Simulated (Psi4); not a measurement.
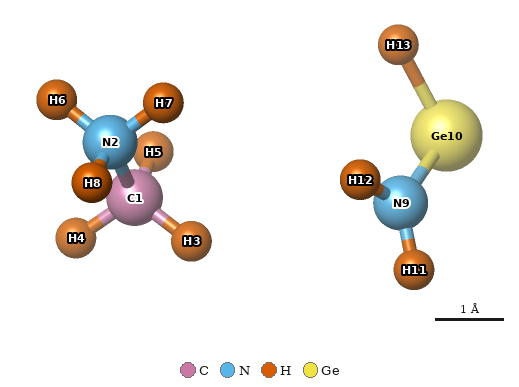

The structure as given in the input (ball-and-stick view, seen on its broad side; atoms are numbered from 1 in the order of the input). Sticks mark near contacts. Bond lengths as drawn: C–H 1.09 Å, C–N 1.50 Å, Ge–H 1.60 Å, Ge–N 1.82 Å and H–N 1.01 to 1.02 Å.

Interaction calculation, with input and output: CH$_{9}$GeN$_{2}$ (charge +1) (part 1 of 2)

- system: CH$_{9}$GeN$_{2}$, charge +1
- method: PBEh-3c/def2-mSVP, RKS (Psi4 1.11)

### Output
```
Psi4 1.11 release

   => Loading Basis Set <=

    Name: DEF2-MSVP
    Role: ORBITAL
    Keyword: BASIS

   => PBEH3C: Empirical Dispersion <=

        s6 =       1.000000
        s8 =       0.000000
        a1 =       0.486000
        a2 =       4.500000

         ---------------------------------------------------------
                                   SCF
                              RKS Reference
                        1 Threads,   1525 MiB Core
         ---------------------------------------------------------

  ==> Geometry <==

    Molecular point group: c1
    Full point group: C1

    Geometry (in Bohr), charge = 1, multiplicity = 1:

       Center              X                  Y                   Z               Mass
    ------------   -----------------  -----------------  -----------------  -----------------
         C           -0.425377350841     0.553689754759    -1.253663208890    12.000000000000
         N            0.413283103638    -0.537816055305     1.217909590596    14.003074004430
         H           -0.077478771144    -0.832991276102    -2.729917258098     1.007825032230
         H           -2.431699578239     0.981523749563    -1.129697175060     1.007825032230
         H            0.653089348958     2.266348542262    -1.609120693089     1.007825032230
         H            0.123777061217     0.701655310382     2.671864871524     1.007825032230
         H            2.295828269819    -0.973775872448     1.194854931866     1.007825032230
         H           -0.551422083409    -2.158634153110     1.637806735673     1.007825032230

  Running in c1 symmetry.

  Rotational constants: A =      2.83057  B =      0.67597  C =      0.67597 [cm^-1]
  Rotational constants: A =  84858.36029  B =  20265.14716  C =  20264.93410 [MHz]
  Nuclear repulsion =   47.967518291850446

  Charge       = 1
  Multiplicity = 1
  Electrons    = 18
  Nalpha       = 9
  Nbeta        = 9

  ==> Algorithm <==

  SCF Algorithm Type is DF.
  DIIS enabled.
  MOM disabled.
  Fractional occupation disabled.
  Guess Type is SAD.
  Energy threshold   = 1.00e-06
  Density threshold  = 1.00e-06
  Integral threshold = 1.00e-12

  ==> Primary Basis <==

  Basis Set: DEF2-MSVP
    Blend: DEF2-MSVP
    Number of shells: 26
    Number of basis functions: 42
    Number of Cartesian functions: 44
    Spherical Harmonics?: true
    Max angular momentum: 2

  ==> DFT Potential <==

   => LibXC <=

    Version 7.1.2

   => Composite Functional: PBEH3C <=

    PBE Hybrid based 3C composite method with a small basis set, gCP and D3(BJ)

    Deriv               =              1
    GGA                 =           TRUE
    Meta                =          FALSE

    Exchange Hybrid     =           TRUE
    MP2 Hybrid          =          FALSE

   => Exchange Functionals <=

    0.5800     XC_GGA_X_PBE

   => Exact (HF) Exchange <=

    0.4200               HF

   => Correlation Functionals <=

    1.0000     XC_GGA_C_PBE

   => LibXC Density Thresholds  <==

    XC_GGA_C_PBE:  1.00E-12
    XC_GGA_X_PBE:  1.00E-15

   => Molecular Quadrature <=

    Radial Scheme          =       TREUTLER
    Pruning Scheme         =           NONE
    Nuclear Scheme         =       TREUTLER

    Blocking Scheme        =         OCTREE
    BS radius alpha        =              1
    Pruning alpha          =              1
    Radial Points          =             75
    Spherical Points       =            302
    Total Points           =         172733
    Total Blocks           =           1346
    Max Points             =            256
    Max Functions          =             42
    Weights Tolerance      =       1.00E-15

   => Loading Basis Set <=

    Name: (DEF2-MSVP AUX)
    Role: JKFIT
    Keyword: DF_BASIS_SCF

  ==> Integral Setup <==

  DFHelper Memory: AOs need 0.004 GiB; user supplied 0.923 GiB.
  SCF_SUBTYPE=INCORE selected. In-core MEM_DF algorithm will be used.
  Using in-core AOs.

  ==> MemDFJK: Density-Fitted J/K Matrices <==

    J tasked:                   Yes
    K tasked:                   Yes
    wK tasked:                   No
    Memory [MiB]:               944
    Algorithm:                 Core
    Schwarz Cutoff:           1E-12
    Mask sparsity (%):       0.1134
    Fitting Condition:        1E-10

   => Auxiliary Basis Set <=

  Basis Set: (DEF2-MSVP AUX)
    Blend: DEF2-UNIVERSAL-JKFIT
    Number of shells: 86
    Number of basis functions: 260
    Number of Cartesian functions: 302
    Spherical Harmonics?: true
    Max angular momentum: 4

  Cached 100.0% of DFT collocation blocks in 0.195 [GiB].

  Minimum eigenvalue in the overlap matrix is 1.3687535938E-02.
  Reciprocal condition number of the overlap matrix is 2.8462314555E-03.
    Using symmetric orthogonalization.

  ==> Pre-Iterations <==

  SCF Guess: Superposition of Atomic Densities via on-the-fly atomic UHF (no occupation information).

   -------------------------
    Irrep   Nso     Nmo
   -------------------------
     A         42      42
   -------------------------
    Total      42      42
   -------------------------

  ==> Iterations <==

                           Total Energy        Delta E     RMS |[F,P]|

   @DF-RKS iter SAD:   -95.90962140784461   -9.59096e+01   0.00000e+00
   @DF-RKS iter   1:   -95.93590643367786   -2.62850e-02   8.92673e-03 ADIIS/DIIS
   @DF-RKS iter   2:   -95.96317777983683   -2.72713e-02   7.10503e-03 ADIIS/DIIS
   @DF-RKS iter   3:   -96.00322987583310   -4.00521e-02   6.74400e-04 ADIIS/DIIS
   @DF-RKS iter   4:   -96.00352256185643   -2.92686e-04   2.94135e-04 ADIIS/DIIS
   @DF-RKS iter   5:   -96.00358502866095   -6.24668e-05   4.35403e-05 DIIS
   @DF-RKS iter   6:   -96.00358651634005   -1.48768e-06   4.06930e-06 DIIS
   @DF-RKS iter   7:   -96.00358653255034   -1.62103e-08   5.02792e-07 DIIS
  Energy and wave function converged.

  ==> Post-Iterations <==

   Electrons on quadrature grid:
      Ntotal   =   18.0000136098 ; deviation = 1.361e-05

    Orbital Energies [Eh]
    ---------------------

    Doubly Occupied:

       1A    -14.985769     2A    -10.700870     3A     -1.329510
       4A     -1.020523     5A     -0.877437     6A     -0.877409
       7A     -0.771686     8A     -0.682839     9A     -0.682789

    Virtual:

      10A     -0.136087    11A     -0.064498    12A     -0.064472
      13A     -0.034442    14A     -0.001845    15A      0.006352
      16A      0.006404    17A      0.291571    18A      0.294573
      19A      0.294609    20A      0.513578    21A      0.513605
      22A      0.553058    23A      0.721286    24A      0.721321
      25A      0.735917    26A      0.817464    27A      0.817550
      28A      0.841296    29A      0.903751    30A      1.248978
      31A      1.249027    32A      1.457302    33A      1.760883
      34A      1.792545    35A      1.792614    36A      2.105473
      37A      2.105542    38A      2.168457    39A      2.168527
      40A      2.392496    41A     13.467492    42A     18.770291

    Final Occupation by Irrep:
              A
    DOCC [     9 ]
    NA   [     9 ]
    NB   [     9 ]

  @DF-RKS Final Energy:   -96.00358653255034

   => Energetics <=

    Nuclear Repulsion Energy =             47.9675182918504461
    One-Electron Energy =                -218.1871887870569822
    Two-Electron Energy =                  82.5770946628431943
    DFT Exchange-Correlation Energy =      -8.3689722617114732
    Empirical Dispersion Energy =           0.0079615615244824
    VV10 Nonlocal Energy =                  0.0000000000000000
    Total Energy =                        -96.0035865325503437

Computation Completed

Properties will be evaluated at   0.000000,   0.000000,   0.000000 [a0]

Properties computed using the SCF density matrix

 Multipole Moments:

 ------------------------------------------------------------------------------------
     Multipole            Electronic (a.u.)      Nuclear  (a.u.)        Total (a.u.)
 ------------------------------------------------------------------------------------

 L = 1.  Multiply by 2.5417464519 to convert [e a0] to [Debye]
 Dipole X            :         -0.0667674            0.3528119            0.2860445
 Dipole Y            :          0.0862870           -0.4584476           -0.3721605
 Dipole Z            :         -0.1964338            1.0391793            0.8427454
 Magnitude           :                                                    0.9646475

 ------------------------------------------------------------------------------------

	total time  =          5 seconds =       0.08 minutes

    Psi4 run time: 0:00:04.83

    -----------------------------------------------------------------------
                               Psi4 1.11 release

    h
    h
    h

    -----------------------------------------------------------------------

    Memory:     1.5 GiB
    Threads:    1
                ecpint, einsums, f̶o̶r̶t̶e̶, gauxc, gcp, g̶d̶m̶a̶, geometric, g̶p̶u̶_̶d̶f̶c̶c̶,
                i̶n̶t̶e̶g̶r̶a̶t̶o̶r̶x̶x̶, i̶p̶i̶, libefp, m̶d̶i̶, m̶p̶2̶d̶, m̶r̶c̶c̶, ooo,
                o̶p̶e̶n̶f̶e̶r̶m̶i̶o̶n̶p̶s̶i̶4̶, pcmsolver, p̶s̶i̶4̶f̶o̶c̶k̶c̶i̶, p̶s̶i̶x̶a̶s̶,
                p̶y̶e̶i̶n̶s̶u̶m̶s̶, r̶e̶s̶p̶, s̶i̶m̶i̶n̶t̶, s̶n̶s̶m̶p̶2̶,
                v̶2̶r̶d̶m̶_̶c̶a̶s̶s̶c̶f̶

  ==> Geometry <==

    Molecular point group: c1
    Full point group: C1

    Geometry (in Bohr), charge = 0, multiplicity = 1:

       Center              X                  Y                   Z               Mass
    ------------   -----------------  -----------------  -----------------  -----------------
         N            4.898982699421    -2.564792989255    -5.511783087384    14.003074004430
         GE           6.808002928619     0.096432724182    -6.533860359599    73.921177761000
         H            3.900205750332    -3.617842872666    -6.744016802011     1.007825032230
         H            4.702167723454    -3.164006246377    -3.716089733929     1.007825032230
         H            7.705811810824     0.716092817981    -3.710741808994     1.007825032230

  Running in c1 symmetry.

  Rotational constants: A =      0.47935  B =      0.00801  C =      0.00790 [cm^-1]
  Rotational constants: A =  14370.68748  B =    240.16212  C =    236.78046 [MHz]
  Nuclear repulsion =   98.834860786231729

  Charge       = 0
  Multiplicity = 1
  Electrons    = 42
  Nalpha       = 21
  Nbeta        = 21

  ==> Primary Basis <==

  Basis Set: DEF2-MSVP
    Blend: DEF2-MSVP
    Number of shells: 25
    Number of basis functions: 53
    Number of Cartesian functions: 57
    Spherical Harmonics?: true
    Max angular momentum: 2

   => Molecular Quadrature <=

    Radial Scheme          =       TREUTLER
    Pruning Scheme         =           NONE
    Nuclear Scheme         =       TREUTLER

    Blocking Scheme        =         OCTREE
    BS radius alpha        =              1
    Pruning alpha          =              1
    Radial Points          =             75
    Spherical Points       =            302
    Total Points           =         108523
    Total Blocks           =            870
    Max Points             =            256
    Max Functions          =             52
    Weights Tolerance      =       1.00E-15

  ==> Integral Setup <==

  DFHelper Memory: AOs need 0.010 GiB; user supplied 0.983 GiB.
  SCF_SUBTYPE=INCORE selected. In-core MEM_DF algorithm will be used.
  Using in-core AOs.

  ==> MemDFJK: Density-Fitted J/K Matrices <==

    J tasked:                   Yes
    K tasked:                   Yes
    wK tasked:                   No
    Memory [MiB]:              1006
    Algorithm:                 Core
    Schwarz Cutoff:           1E-12
    Mask sparsity (%):       0.7120
    Fitting Condition:        1E-10

   => Auxiliary Basis Set <=

  Basis Set: (DEF2-MSVP AUX)
    Blend: DEF2-UNIVERSAL-JKFIT
    Number of shells: 103
    Number of basis functions: 397
    Number of Cartesian functions: 524
    Spherical Harmonics?: true
    Max angular momentum: 5

  Cached 100.0% of DFT collocation blocks in 0.135 [GiB].

  Minimum eigenvalue in the overlap matrix is 3.0410332881E-02.
  Reciprocal condition number of the overlap matrix is 7.4030093209E-03.
    Using symmetric orthogonalization.

  ==> Pre-Iterations <==

  SCF Guess: Superposition of Atomic Densities via on-the-fly atomic UHF (no occupation information).

   -------------------------
    Irrep   Nso     Nmo
   -------------------------
     A         53      53
   -------------------------
    Total      53      53
   -------------------------

  ==> Iterations <==

                           Total Energy        Delta E     RMS |[F,P]|
```

The Psi4 run behind this (13 atoms in its input) took 22 s of wall time on one thread of Intel Xeon Platinum 8259CL (Skylake/Cascade Lake). The host was shared with other jobs, which can slow a run.
